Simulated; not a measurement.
# Counting the atoms in a cell of CaTiO₃

CaTiO₃, cubic, space group Pm3̄m (No. 221), a = 3.804 Å. The picture shows the structure after relaxing cell and atoms with LDA.

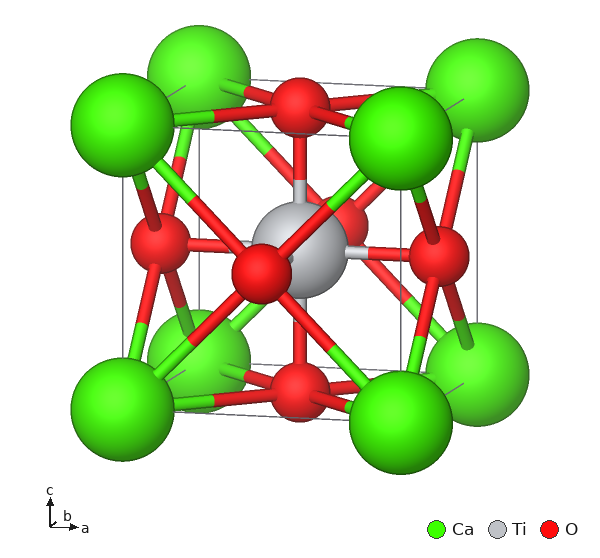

The picture shows more atoms than one cell owns: a corner is shared by eight cells, an edge by four and a face by two. That gives:

| element | place | drawn | share of each | atoms |
| --- | --- | --- | --- | --- |
| Ca | at a corner | 8 | 1/8 | 1 |
| Ti | inside | 1 | 1 | 1 |
| O | on a face | 6 | 1/2 | 3 |

So the cell holds 1 Ca, 1 Ti and 3 O, which is one formula unit of CaTiO₃.

Its volume is 55.06 Å³ and the atoms in it weigh 135.94 u, so the density is 135.94 × 1.6605 / 55.06 = 4.10 g/cm³.

Run time: 0.77 s on 4 threads of AMD EPYC 9R45 (Zen 5), shared host (cell relaxation, LDA, CaTiO3, 5 atoms, k-mesh 8×8×8, cutoff 420 eV).
